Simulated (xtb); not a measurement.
# quartet C3H7S: GFN2-xTB

Aim: the solvation energy at fixed shape (GBSA, methanol) of quartet C3H7S at GFN2-xTB, from 2 runs. 

The calculation is run with xtb 6.7.1.

3 further runs of the same task are left out: 1 that didn't finish, 2 set aside as unsound or not needed.

### 1 Starting point

C3H7S: 11 atoms, total charge 0, spin state quartet. As SMILES of the parent species, `[CH2]CCS`. The coordinates come from a GFN2-xTB relaxation. This is one conformer, not always the lowest. That shape belongs to the parent species and isn't relaxed for this state.

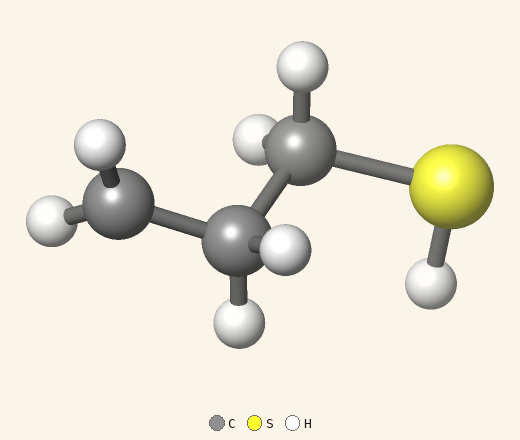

Viewed from a chosen angle; carbon grey, sulfur yellow, hydrogen white.

### 2 A single-point energy at GFN2-xTB

Contents of detailed.inp:

```
$scc
   guess=gasteiger
$end
```

Contents of input.sdf:

```

     RDKit          3D

 11 10  0  0  0  0  0  0  0  0999 V2000
   -0.8761    1.4537    0.0704 C   0  0  0  0  0  3  0  0  0  0  0  0
   -0.6551    0.0082   -0.0492 C   0  0  0  0  0  0  0  0  0  0  0  0
    0.8271   -0.3260    0.2364 C   0  0  0  0  0  0  0  0  0  0  0  0
    1.1589   -2.1181    0.1898 S   0  0  0  0  0  0  0  0  0  0  0  0
   -0.6782    2.1043   -0.7596 H   0  0  0  0  0  0  0  0  0  0  0  0
   -1.0486    1.8972    1.0316 H   0  0  0  0  0  0  0  0  0  0  0  0
   -0.8927   -0.3418   -1.0575 H   0  0  0  0  0  0  0  0  0  0  0  0
   -1.2640   -0.5432    0.6711 H   0  0  0  0  0  0  0  0  0  0  0  0
    1.4828    0.1642   -0.4823 H   0  0  0  0  0  0  0  0  0  0  0  0
    1.1008   -0.0134    1.2432 H   0  0  0  0  0  0  0  0  0  0  0  0
    0.8450   -2.2852   -1.0938 H   0  0  0  0  0  0  0  0  0  0  0  0
  2  1  1  0
  3  2  1  0
  4  3  1  0
  5  1  1  0
  6  1  1  0
  7  2  1  0
  8  2  1  0
  9  3  1  0
 10  3  1  0
 11  4  1  0
M  RAD  1   1   2
M  END
$$$$
```

Launch:

```sh
$ xtb input.sdf -v -I detailed.inp --gfn 2 -c 0 --uhf 3 | tee input.out
```

Standard output:

```text
* xtb version 6.7.1
[...]
          :  # basis functions                  29          :
[...]
          :  # electrons                        25          :
[...]
          :  Hamiltonian                  GFN2-xTB          :
[...]
          :  net charge                          0          :
          :  unpaired electrons                  3          :
[...]
   *** convergence criteria satisfied after 11 iterations ***
[...]
         ::                     SUMMARY                     ::
         :::::::::::::::::::::::::::::::::::::::::::::::::::::
         :: total energy             -12.945870443162 Eh    ::
         :: gradient norm              0.115039870559 Eh/a0 ::
         :: HOMO-LUMO gap              1.406986496133 eV    ::
         ::.................................................::
         :: HOMO orbital eigv.        -5.405093090592 eV    ::
         :: LUMO orbital eigv.        -3.998106594459 eV    ::
         ::.................................................::
         :: SCC energy               -13.099677125248 Eh    ::
         :: -> isotropic ES            0.002474051401 Eh    ::
         :: -> anisotropic ES         -0.000347008551 Eh    ::
         :: -> anisotropic XC          0.012188092776 Eh    ::
         :: -> dispersion             -0.005685199358 Eh    ::
         :: repulsion energy           0.153806682086 Eh    ::
         :: add. restraining           0.000000000000 Eh    ::
         :: total charge               0.000000000009 e     ::
[...]
        14        1.0000           -0.1986335              -5.4051 (HOMO)
        15                         -0.1469277              -3.9981 (LUMO)
[...]
     #   Z          covCN         q      C6AA      α(0)
     1   6          2.837    -0.108    30.710     9.082
     2   6          3.822    -0.030    21.099     6.537
     3   6          3.797    -0.060    21.662     6.627
     4  16          1.914    -0.147   147.250    20.424
     5   1          0.926     0.034     2.532     2.488
     6   1          0.926     0.037     2.494     2.469
     7   1          0.924     0.035     2.510     2.478
     8   1          0.924     0.043     2.412     2.429
     9   1          0.925     0.045     2.380     2.412
    10   1          0.925     0.033     2.543     2.494
    11   1          0.923     0.118     1.627     1.995
[...]
molecular dipole:
                 x           y           z       tot (Debye)
 q only:       -0.094       0.032      -0.293
   full:       -0.267       0.728      -0.545       2.409
molecular quadrupole (traceless):
[...]
          | TOTAL ENERGY              -12.945870443162 Eh   |
          | GRADIENT NORM               0.115039870559 Eh/α |
          | HOMO-LUMO GAP               1.406986496133 eV   |
           -------------------------------------------------
[...]
```

Standard error:

```text
normal termination of xtb
```

Run time: 0.026 s. Hardware: 1 thread of Arm Neoverse V1, shared host.

### 3 A single-point energy at GFN2-xTB (GBSA methanol)

Contents of input.inp:

```
$chrg 0
$spin 3
$scc
   guess=gasteiger
$end
```

Contents of mol.sdf:

```

     RDKit          3D

 11 10  0  0  0  0  0  0  0  0999 V2000
   -0.8761    1.4537    0.0704 C   0  0  0  0  0  3  0  0  0  0  0  0
   -0.6551    0.0082   -0.0492 C   0  0  0  0  0  0  0  0  0  0  0  0
    0.8271   -0.3260    0.2364 C   0  0  0  0  0  0  0  0  0  0  0  0
    1.1589   -2.1181    0.1898 S   0  0  0  0  0  0  0  0  0  0  0  0
   -0.6782    2.1043   -0.7596 H   0  0  0  0  0  0  0  0  0  0  0  0
   -1.0486    1.8972    1.0316 H   0  0  0  0  0  0  0  0  0  0  0  0
   -0.8927   -0.3418   -1.0575 H   0  0  0  0  0  0  0  0  0  0  0  0
   -1.2640   -0.5432    0.6711 H   0  0  0  0  0  0  0  0  0  0  0  0
    1.4828    0.1642   -0.4823 H   0  0  0  0  0  0  0  0  0  0  0  0
    1.1008   -0.0134    1.2432 H   0  0  0  0  0  0  0  0  0  0  0  0
    0.8450   -2.2852   -1.0938 H   0  0  0  0  0  0  0  0  0  0  0  0
  2  1  1  0
  3  2  1  0
  4  3  1  0
  5  1  1  0
  6  1  1  0
  7  2  1  0
  8  2  1  0
  9  3  1  0
 10  3  1  0
 11  4  1  0
M  RAD  1   1   2
M  END
$$$$
```

Launch:

```sh
$ xtb mol.sdf --scc --gbsa methanol -v --input input.inp | tee xtb.out
```

Standard output, cut to the lines that bear on the results:

```text
* xtb version 6.7.1
[...]
      * Solvation model:               GBSA
        Solvent                        methanol
[...]
        Solvent mass                       3.2040E+01 g/mol
[...]
          :  # basis functions                  29          :
[...]
          :  # electrons                        25          :
[...]
          :  Hamiltonian                  GFN2-xTB          :
[...]
          :  net charge                          0          :
          :  unpaired electrons                  3          :
[...]
   *** convergence criteria satisfied after 12 iterations ***
[...]
         ::                     SUMMARY                     ::
         :::::::::::::::::::::::::::::::::::::::::::::::::::::
         :: total energy             -12.951533366756 Eh    ::
         :: w/o Gsasa/hb/shift       -12.946168744891 Eh    ::
         :: gradient norm              0.114283192170 Eh/a0 ::
         :: HOMO-LUMO gap              1.429605979005 eV    ::
         ::.................................................::
         :: HOMO orbital eigv.        -5.334719736537 eV    ::
         :: LUMO orbital eigv.        -3.905113757532 eV    ::
         ::.................................................::
         :: SCC energy               -13.105340048842 Eh    ::
         :: -> isotropic ES            0.003409903436 Eh    ::
         :: -> anisotropic ES         -0.000603229271 Eh    ::
         :: -> anisotropic XC          0.012256271385 Eh    ::
         :: -> dispersion             -0.005647290970 Eh    ::
         :: -> Gsolv                  -0.005903273155 Eh    ::
         ::    -> Gelec               -0.000538651289 Eh    ::
[...]
        14        1.0000           -0.1960473              -5.3347 (HOMO)
        15                         -0.1435103              -3.9051 (LUMO)
[...]
molecular dipole:
                 x           y           z       tot (Debye)
 q only:       -0.119       0.023      -0.401
   full:       -0.282       0.729      -0.601       2.506
molecular quadrupole (traceless):
[...]
          | TOTAL ENERGY              -12.951533366756 Eh   |
          | GRADIENT NORM               0.114283192170 Eh/α |
          | HOMO-LUMO GAP               1.429605979005 eV   |
           -------------------------------------------------
[...]
```

Standard error:

```text
normal termination of xtb
```

Wall time 0.026 s (1 thread of Arm Neoverse V1, shared host).

### 4 Results

Level: GFN2-xTB.

| quantity | value |
| --- | --- |
| gas phase: total energy | -12.94587 Eh |
| gas phase: dipole moment | 2.41 D |
| gas phase: HOMO energy (partly filled) | -5.41 eV |
| gas phase: LUMO energy | -4.00 eV |
| gas phase: dispersion energy | -14.93 kJ/mol |
| gas phase: mean polarisability (D4 model) | 59.4 bohr³ |
| GBSA, methanol: total energy | -12.95153 Eh |
| GBSA, methanol: dipole moment | 2.51 D |
| GBSA, methanol: HOMO energy (partly filled) | -5.33 eV |
| GBSA, methanol: LUMO energy | -3.91 eV |
| GBSA, methanol: dispersion energy | -14.83 kJ/mol |
| GBSA, methanol: solvent term in the energy | -15.5 kJ/mol |
| GBSA, methanol: mean polarisability (D4 model) | 59.3 bohr³ |
| energy change from gas to solvent at fixed shape | -0.154 eV |

The solvent model (GBSA, methanol) lowers the energy by 0.15 eV (−3.6 kcal/mol) at the same shape. Mulliken charges (gas phase) run from -0.15 on S4 to +0.12 on H11.
